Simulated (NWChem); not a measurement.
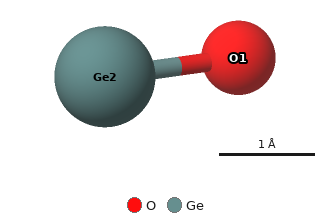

The structure as given in the input (ball-and-stick view, seen at a tilt; atoms are numbered from 1 in the order of the input). Sticks mark near contacts.

Run report: GeO, energy and gradient calculation (part 1 of 3)

- system: GeO
- method: B3LYP/6-31G*, RKS (NWChem 7.3.0)

The geometry comes from this level: PBE0-D4/def2-TZVP.

### Input file
```
start sp
title "GeO"
memory stack 880 mb heap 220 mb global 1100 mb

geometry units angstroms noautosym nocenter noautoz
  O      0.000000     0.000000    -0.023040
  Ge     0.000000     0.000000     1.599530
end

basis cartesian
  O library 6-31G*
  Ge library 6-31G*
end

dft
  xc b3lyp
  grid xfine
  convergence energy 1e-08
  maxiter 100
  mulliken
end

task dft gradient
```

Launch command:
```bash
nwchem sp.nw > sp.out
```

### Output
```
Northwest Computational Chemistry Package (NWChem) 7.3.0
             --------------------------------------------------------

           Job information
           ---------------

    nwchem branch   = 7.3.0
    use scalapack   = T
    input           = sp.nw
    prefix          = sp.
    data base       = ./sp.db
    status          = startup
    nproc           =        1

           Memory information
           ------------------

    heap     =     28835838 doubles =      220.0 Mbytes
    stack    =    115343355 doubles =      880.0 Mbytes
    global   =    144179200 doubles =     1100.0 Mbytes (distinct from heap & stack)
    total    =    288358393 doubles =     2200.0 Mbytes
    verify   = yes
    hardfail = no

           Directory information
           ---------------------

  0 permanent = .
  0 scratch   = .

                                NWChem Input Module
                                -------------------

                                        GeO
                                        ---

 Scaling coordinates for geometry "geometry" by  1.889725989
 (inverse scale =  0.529177249)

                             Geometry "geometry" -> ""
                             -------------------------

 Output coordinates in angstroms (scale by  1.889725989 to convert to a.u.)

  No.       Tag          Charge          X              Y              Z
 ---- ---------------- ---------- -------------- -------------- --------------
    1 O                    8.0000     0.00000000     0.00000000    -0.02304000
    2 Ge                  32.0000     0.00000000     0.00000000     1.59953000

      Atomic Mass
      -----------

      O                 15.994910
      Ge                73.921900

 Effective nuclear repulsion energy (a.u.)      83.4906202777

            Nuclear Dipole moment (a.u.)
            ----------------------------
        X                 Y               Z
 ---------------- ---------------- ----------------
     0.0000000000     0.0000000000    96.3772348422

            XYZ format geometry
            -------------------
     2
 geometry
 O                     0.00000000     0.00000000    -0.02304000
 Ge                    0.00000000     0.00000000     1.59953000

 ==============================================================================
                                internuclear distances
 ------------------------------------------------------------------------------
       center one      |      center two      | atomic units |  angstroms
 ------------------------------------------------------------------------------
    2 Ge               |   1 O                |     3.06621  |     1.62257
 ------------------------------------------------------------------------------
                         number of included internuclear distances:          1
 ==============================================================================

                      Basis "ao basis" -> "" (cartesian)
                      -----
  [basis functions not shown]

 Summary of "ao basis" -> "" (cartesian)
 ------------------------------------------------------------------------------
       Tag                 Description            Shells   Functions and Types
 ---------------- ------------------------------  ------  ---------------------
 O                           6-31G*                  6       15   3s2p1d
 Ge                          6-31G*                 12       35   5s4p3d

                                 NWChem DFT Module
                                 -----------------

                                        GeO

 Summary of "ao basis" -> "ao basis" (cartesian)
 ------------------------------------------------------------------------------
       Tag                 Description            Shells   Functions and Types
 ---------------- ------------------------------  ------  ---------------------
 O                           6-31G*                  6       15   3s2p1d
 Ge                          6-31G*                 12       35   5s4p3d

  Caching 1-el integrals
  itol2e modified to match energy
  convergence criterion.
  tol_rho modified to match energy
  convergence criterion.

            General Information
            -------------------
          SCF calculation type: DFT
          Wavefunction type:  closed shell.
          No. of atoms     :     2
          No. of electrons :    40
           Alpha electrons :    20
            Beta electrons :    20
          Charge           :     0
          Spin multiplicity:     1
          Use of symmetry is: off; symmetry adaption is: off
          Maximum number of iterations: 100
          AO basis - number of functions:    50
                     number of shells:    18
          Convergence on energy requested:  1.00D-08
          Convergence on density requested:  1.00D-05
          Convergence on gradient requested:  5.00D-04

              XC Information
              --------------
                         B3LYP Method XC Potential
                     Hartree-Fock (Exact) Exchange  0.200
                        Slater Exchange Functional  0.800 local
                    Becke 1988 Exchange Functional  0.720 non-local
              Lee-Yang-Parr Correlation Functional  0.810
                  VWN I RPA Correlation Functional  0.190 local

             Grid Information
             ----------------
          Grid used for XC integration:  xfine
          Radial quadrature: Mura-Knowles
          Angular quadrature: Lebedev.
          Tag              B.-S. Rad. Rad. Pts. Rad. Cut. Ang. Pts.
          ---              ---------- --------- --------- ---------
          O                   0.60      100           7.0      1454
          Ge                  1.25      160           7.0      1454
          Grid pruning is: on
          Number of quadrature shells:   260
          Spatial weights used:  Erf1

          Convergence Information
          -----------------------
          Convergence aids based upon iterative change in
          total energy or number of iterations.
          Levelshifting, if invoked, occurs when the
          HOMO/LUMO gap drops below (HL_TOL):  1.00D-02
          DIIS, if invoked, will attempt to extrapolate
          using up to (NFOCK): 10 stored Fock matrices.

                    Damping( 0%)  Levelshifting(0.5)       DIIS
                  --------------- ------------------- ---------------
          dE  on:    start            ASAP                start
          dE off:    2 iters        100 iters           100 iters

      Screening Tolerance Information
      -------------------------------
          Density screening/tol_rho:  1.00D-11
          AO Gaussian exp screening on grid/accAOfunc:  18
          CD Gaussian exp screening on grid/accCDfunc:  20
          XC Gaussian exp screening on grid/accXCfunc:  20
          Schwarz screening/accCoul:  1.00D-09

      Superposition of Atomic Density Guess
      -------------------------------------

 Sum of atomic energies:       -2149.77578870

      Non-variational initial energy
      ------------------------------

 Total energy =   -2149.760934
 1-e energy   =   -3163.370869
 2-e energy   =     930.119315
 HOMO         =      -0.350526
 LUMO         =      -0.033391

   Time after variat. SCF:      0.3

     ---------------------------------------------
      Total Density - Mulliken Population Analysis
     ---------------------------------------------

    Atom       Charge   Shell Charges
 -----------   ------   -------------------------------------------------------
    1 O    8     9.28   2.00  0.99  3.24  0.89  2.11  0.05
    2 Ge  32    30.72   2.00  2.00  6.00  2.00  5.99  1.51  0.63  0.49  0.10  6.90  2.96  0.15
   Time prior to 1st pass:      0.3

 Grid_pts file          = ./sp.gridpts.0
 Record size in doubles =  12289        No. of grid_pts per rec  =   3070
 Max. records in memory =    137        Max. recs in file   = *********

 Grid integrated density:      39.999995252120
 Requested integration accuracy:   0.10E-07

           Memory utilization after 1st SCF pass:
           Heap Space remaining (MW):        0.00                  18
          Stack Space remaining (MW):      115.34           115342988

   convergence    iter        energy       DeltaE   RMS-Dens  Diis-err    time
 ---------------- ----- ----------------- --------- --------- ---------  ------
 d= 0,ls=0.0,diis     1  -2151.8047334191 -2.24D+03  6.65D-02  2.03D+00     0.9
 Grid integrated density:      39.999994626074
 Requested integration accuracy:   0.10E-07
 d= 0,ls=0.0,diis     2  -2148.6863246486  3.12D+00  5.71D-02  1.94D+01     1.4
 Grid integrated density:      39.999994461051
 Requested integration accuracy:   0.10E-07
 d= 0,ls=0.0,diis     3  -2151.9640528459 -3.28D+00  5.02D-03  2.66D-01     2.0
 Grid integrated density:      39.999994505169
 Requested integration accuracy:   0.10E-07
 d= 0,ls=0.0,diis     4  -2151.9911974032 -2.71D-02  2.09D-03  3.55D-02     2.5
 d= 0,ls=0.0,diis     5  -2151.9938490606 -2.65D-03  7.55D-04  4.25D-03     3.1
  Resetting Diis
 d= 0,ls=0.0,diis     6  -2151.9939985476 -1.49D-04  2.31D-04  1.67D-04     3.6
 d= 0,ls=0.0,diis     7  -2151.9940164043 -1.79D-05  1.51D-04  1.01D-05     4.2
 d= 0,ls=0.0,diis     8  -2151.9940023334  1.41D-05  1.07D-04  1.39D-04     4.7
 d= 0,ls=0.0,diis     9  -2151.9940176846 -1.54D-05  6.87D-06  3.64D-07     5.3
 d= 0,ls=0.0,diis    10  -2151.9940177271 -4.25D-08  1.68D-06  1.95D-08     5.8
 d= 0,ls=0.0,diis    11  -2151.9940177286 -1.43D-09  2.35D-07  2.36D-10     6.4

         Total DFT energy =    -2151.994017728568
      One electron energy =    -3163.630372701425
           Coulomb energy =     1015.724738754890
    Exchange-Corr. energy =      -87.579004059693
 Nuclear repulsion energy =       83.490620277660

 Numeric. integr. density =       39.999999964273

     Total iterative time =      6.1s

                       DFT Final Molecular Orbital Analysis
                       ------------------------------------

 Vector    1  Occ=2.000000D+00  E=-3.987775D+02
              MO Center=  6.1D-16,  4.5D-16,  1.6D+00, r^2= 8.6D-04
   Bfn.  Coefficient  Atom+Function         Bfn.  Coefficient  Atom+Function
  ----- ------------  ---------------      ----- ------------  ---------------
    16      0.995528  2 Ge s

 Vector    2  Occ=2.000000D+00  E=-4.983460D+01
              MO Center=  1.2D-12,  9.5D-13,  1.6D+00, r^2= 1.5D-02
   Bfn.  Coefficient  Atom+Function         Bfn.  Coefficient  Atom+Function
  ----- ------------  ---------------      ----- ------------  ---------------
    17      1.029865  2 Ge s                 16      0.309551  2 Ge s

 Vector    3  Occ=2.000000D+00  E=-4.436004D+01
              MO Center= -1.2D-12, -1.2D-12,  1.6D+00, r^2= 1.2D-02
   Bfn.  Coefficient  Atom+Function         Bfn.  Coefficient  Atom+Function
  ----- ------------  ---------------      ----- ------------  ---------------
    18      0.709833  2 Ge px                19      0.699389  2 Ge py

 Vector    4  Occ=2.000000D+00  E=-4.436004D+01
              MO Center= -5.4D-14,  1.4D-13,  1.6D+00, r^2= 1.2D-02
   Bfn.  Coefficient  Atom+Function         Bfn.  Coefficient  Atom+Function
  ----- ------------  ---------------      ----- ------------  ---------------
    19     -0.709833  2 Ge py                18      0.699389  2 Ge px

 Vector    5  Occ=2.000000D+00  E=-4.435645D+01
              MO Center=  2.1D-13,  2.4D-13,  1.6D+00, r^2= 1.2D-02
   Bfn.  Coefficient  Atom+Function         Bfn.  Coefficient  Atom+Function
  ----- ------------  ---------------      ----- ------------  ---------------
    20      0.996444  2 Ge pz

 Vector    6  Occ=2.000000D+00  E=-1.914508D+01
              MO Center=  3.3D-14,  6.3D-14, -2.3D-02, r^2= 1.5D-02
   Bfn.  Coefficient  Atom+Function         Bfn.  Coefficient  Atom+Function
  ----- ------------  ---------------      ----- ------------  ---------------
     1      0.992881  1 O  s                  2      0.025977  1 O  s

 Vector    7  Occ=2.000000D+00  E=-6.259453D+00
              MO Center=  1.6D-11,  1.2D-11,  1.6D+00, r^2= 1.3D-01
   Bfn.  Coefficient  Atom+Function         Bfn.  Coefficient  Atom+Function
  ----- ------------  ---------------      ----- ------------  ---------------
    21      1.067744  2 Ge s                 17     -0.468346  2 Ge s
    16     -0.119865  2 Ge s
```

The NWChem run behind this (2 atoms in its input) took 9 s on one thread of Intel Xeon Platinum 8581C (Emerald Rapids). The host was shared with other jobs.
